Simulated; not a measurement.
# C6H9FGeO6: what the fields show

Input

```
crystal:
  periodic: [false, false, false]
  atoms:
    - {symbol: C, position_ang: [0.364084, 2.803105, -2.941691]}
    - {symbol: C, position_ang: [0.571643, 1.833154, -1.842123]}
    - {symbol: O, position_ang: [1.300681, 0.819665, -1.935439]}
    - {symbol: O, position_ang: [-0.005440, 1.998929, -0.708601]}
    - {symbol: Ge, position_ang: [0.795440, 0.420484, 0.027099]}
    - {symbol: F, position_ang: [2.299355, 1.091861, 0.545400]}
    - {symbol: O, position_ang: [1.354278, -1.404941, -0.104836]}
    - {symbol: C, position_ang: [0.218623, -1.751522, -0.581528]}
    - {symbol: C, position_ang: [-0.116624, -3.167149, -0.821343]}
    - {symbol: O, position_ang: [-0.582809, -0.801730, -0.794157]}
    - {symbol: O, position_ang: [-0.057253, 0.558914, 1.613144]}
    - {symbol: C, position_ang: [-0.616146, -0.410012, 2.331962]}
    - {symbol: C, position_ang: [-1.211781, 0.127766, 3.599245]}
    - {symbol: O, position_ang: [-0.644761, -1.573577, 2.016964]}
    - {symbol: H, position_ang: [0.716682, 3.783926, -2.616648]}
    - {symbol: H, position_ang: [0.896989, 2.489543, -3.835176]}
    - {symbol: H, position_ang: [-0.704753, 2.891003, -3.143604]}
    - {symbol: H, position_ang: [0.771631, -3.729020, -1.103541]}
    - {symbol: H, position_ang: [-0.486438, -3.554078, 0.132801]}
    - {symbol: H, position_ang: [-0.901172, -3.255922, -1.569101]}
    - {symbol: H, position_ang: [-0.434117, 0.616843, 4.188798]}
    - {symbol: H, position_ang: [-1.664122, -0.680120, 4.169040]}
    - {symbol: H, position_ang: [-1.959187, 0.886177, 3.358732]}
basis:
  gaussian: {orbitals: def2-TZVPP}
hamiltonian: {xc: pbe0, dispersion: d4}
output: {orbitals: {seedname: orbitals}}
```

Run with:

```sh
dft run in.yaml --threads 11 --pin off --events-out ev --progress --plain --max-ram 174080MiB --backend cuda --devices 0, --max-vram 75GiB
```

Geometry: PBE0-D4/def2-TZVP.

Computed with RKS PBE0-D4/def2-TZVPP.

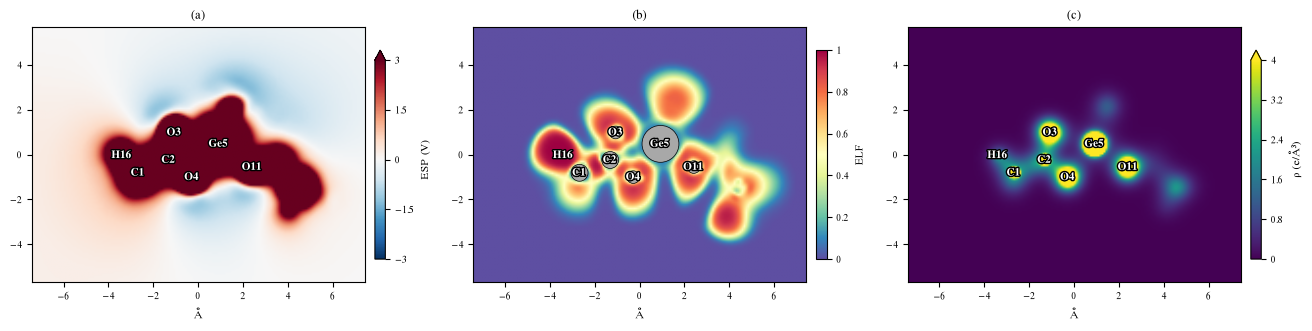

Figure 1. (a) molecular electrostatic potential; (b) electron localisation function; (c) total electron density on the plane of atoms C2, Ge5 and O11. Grey discs cover the atomic cores in the ELF map.

Question: Interpret the plot.

Answer:
- The section cuts through C, O, Ge and H sites.
- C–C (1.48 Å): ρ at the midpoint is about 1.9 e/Å³; the ELF peaks at about 0.95 between the atoms, as expected for a shared electron pair.
- Ge–O (1.81 Å): ρ is about 0.93 e/Å³ halfway; the ELF peaks at about 0.85 in the valence shell of O, 0.6 Å from its nucleus, and is about 0.35 at the midpoint.
- C–Ge (2.35 Å): the density is about 0.43 e/Å³ at the midpoint; the ELF is about 0.15 at the midpoint.
- C–H (1.09 Å): ρ at the midpoint is about 2 e/Å³; the ELF climbs to about 1 towards the hydrogen, as it does in any bond to H: a covalent bond by its length.
- C–O (1.25 Å): ρ is about 3.1 e/Å³ halfway; the ELF peaks at about 0.85 between the atoms; a short, strongly polar bond.
- The ELF also peaks beside O4, O11, O3 and O7, away from the bonds: lone-pair regions.
- In this plane, outside the dense part of the molecule, the potential is most negative (−1.3 V) near O7, which lies off the plane.

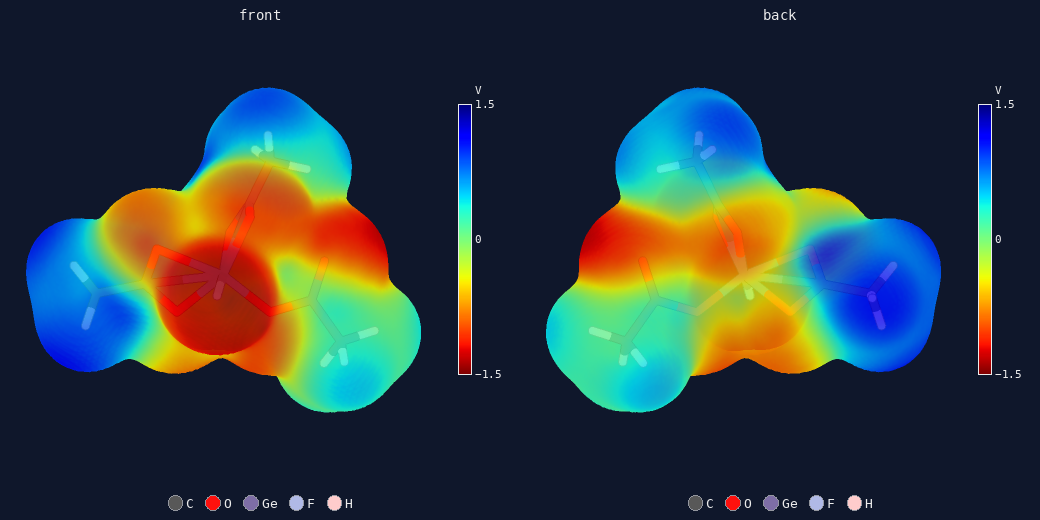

Figure 2. The electrostatic potential painted on the density surface at 0.001 e/bohr³, seen from the front and from behind; the colour scale runs from red (negative) to blue (positive).

Question: Describe the electrostatic potential map.

Answer: The most negative region (about −1.4 V) lies over F6, the most positive (about +1.1 V) over H15 and H17.

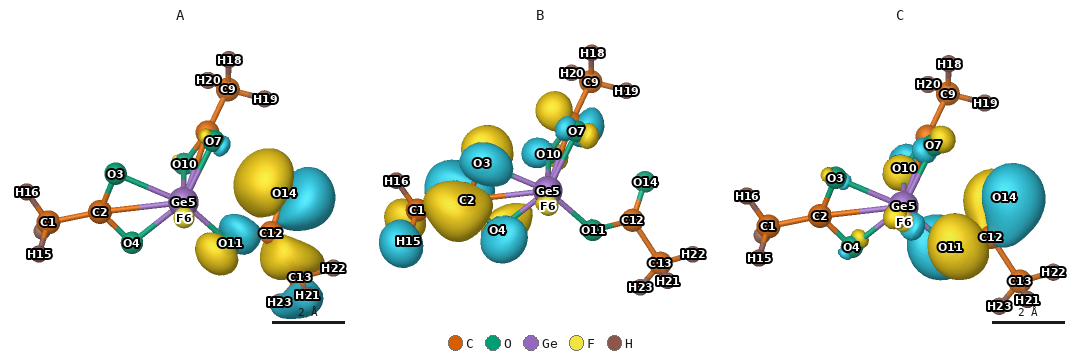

Figure 3. Three frontier orbitals at ±0.1 Å⁻³ᐟ² (yellow and cyan are the two phases), in no order.

Question: Which picture is the HOMO−1, the HOMO and the LUMO?

Answer: C is the HOMO−1 (−8.98 eV). It lies mainly on O14 (about 40 %), O11 (about 35 %) and C12 (about 10 %); largely a combination of lone pairs on O14 and O11. A is the HOMO (−7.84 eV). It lies mainly on O14 (about 65 %), C12 (about 10 %), O11 (about 10 %) and C13 (about 10 %). B is the LUMO (−0.70 eV). By Hirshfeld shares it lies mainly on C2 (about 35 %), O3 (about 20 %), O4 (about 15 %) and C1 (about 10 %).

Question: What is the HOMO–LUMO gap?

Answer: 7.14 eV between the orbital energies.

The PBE0-D4/def2-TZVPP single point behind this (23 atoms in its input) needed 6 s of wall time on one NVIDIA H100 GPU, with 11 threads of AMD EPYC 7R13. The host was shared, and the program was a development build.
